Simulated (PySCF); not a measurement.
## Electronic structure of C₅H₅F₃Si in real space

Input

```
{"job": {"kind": "nmr", "xc": "PBE0", "basis": "pcSseg-1"}, "charge": 0, "multiplicity": 1}
C      2.184862     0.393169    -0.490068
C      0.958742     0.025937    -0.823785
C     -0.199220    -0.008252     0.108926
Si    -1.825471    -0.641676    -0.555059
F     -2.986973    -0.550959     0.525140
F     -1.828161    -2.162016    -1.018723
F     -2.391968     0.130105    -1.823584
C     -0.215828     1.018762     1.243882
C      0.105451    -0.177730     1.599091
H      2.987671     0.400481    -1.205364
H      2.433463     0.702668     0.511933
H      0.741740    -0.278976    -1.838501
H     -0.378058     2.049389     1.433301
H      0.413072    -0.901375     2.310647
```

Run with:

```sh
OMP_NUM_THREADS=1 python probes_run.py task.json out
```

Geometry: GFN2-xTB.

Computed with PBE0/pcSseg-1, SCF density, gas phase, non-relativistic (PySCF).

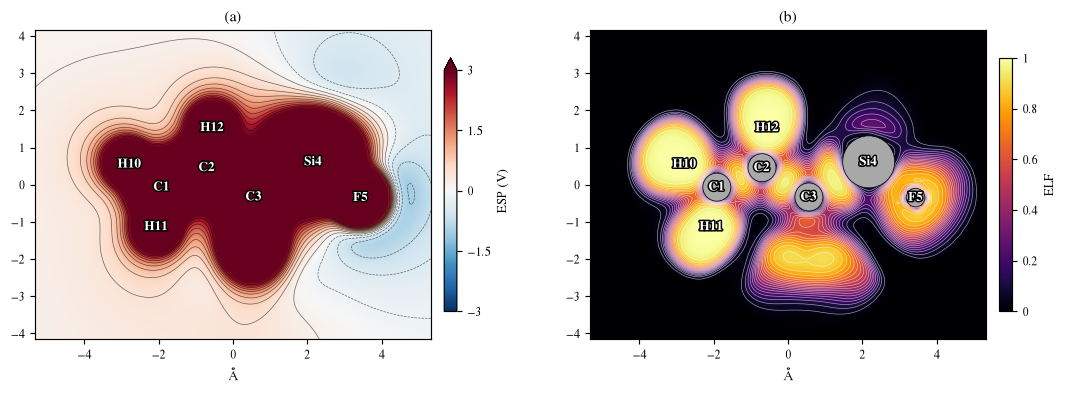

Figure 1. (a) molecular electrostatic potential; (b) ELF on the plane of atoms C3, C2 and H12. Grey discs cover the atomic cores in the ELF map.

**Read the bonding off the picture.**

Atoms in the plane: C, Si, F and H. Si–F (1.59 Å): the ELF peaks at about 0.85 in the valence shell of F, 0.6 Å from its nucleus, and is about 0.50 at the midpoint. C–Si (1.87 Å): the ELF peaks at about 0.95 between the atoms (localised, covalent bonding). C–H (1.08 Å): the ELF climbs to about 1 towards the hydrogen, as it does in any bond to H (an ordinary covalent bond to hydrogen). C–C (1.49 Å): the ELF peaks at about 0.95 between the atoms: a covalent bond. The ELF also peaks beside F5, away from the bonds: lone-pair regions. In this plane, outside the dense part of the molecule, the potential is most negative (−1.0 V) near F5.

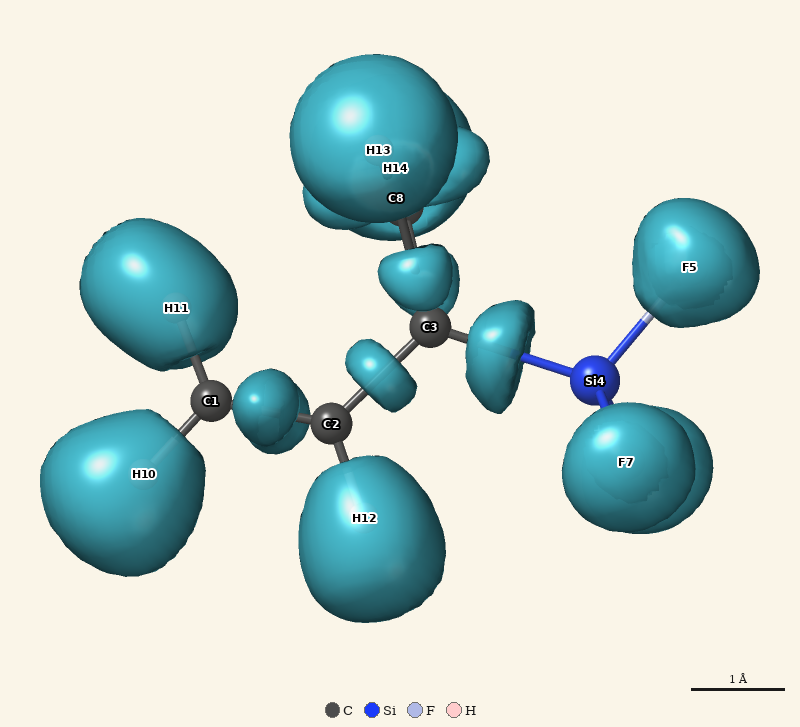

Figure 2. Isosurface of the electron localisation function at 0.8 (cyan), seen across its widest extent. Only the valence region is drawn (cores and ρ < 0.01 e/Å³ removed).

**Where are the electrons localised?**

The surface consists of five regions between bonded C–C atoms (shared pairs), one region between bonded C–Si atoms (shared pairs), five regions around hydrogen nuclei and three regions wrapped around F (its lone pairs, merged into a ring or cap).


C–C (1.29 Å): the ELF peaks at about 0.85 between the atoms; a short, multiple covalent bond.

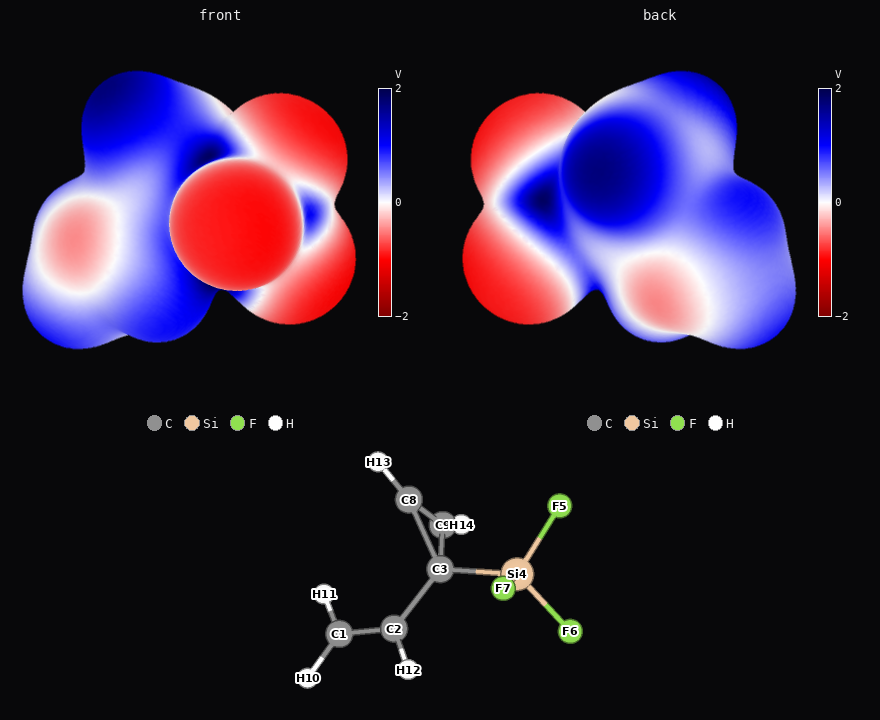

Figure 3. The molecular electrostatic potential painted on the density surface at 0.002 e/bohr³, seen from the front and from behind; the colour scale runs from red (negative) to blue (positive). The bare structure is drawn below in the same view.

**Describe the electrostatic potential map.**

The most negative region (about −1.0 V) lies over F5, F6 and F7, the most positive (about +1.8 V) over Si4.

**How polar is the molecule by this calculation?**

Its dipole moment is 3.66 D.

Run time: the PBE0/pcSseg-1 NMR shielding run behind this (14 atoms in its input) needed 1.8 min (wall time) on one thread of Intel Xeon at 2.5 GHz, with a peak memory of 0.82 GiB. The host was shared with other jobs, which can slow a run.
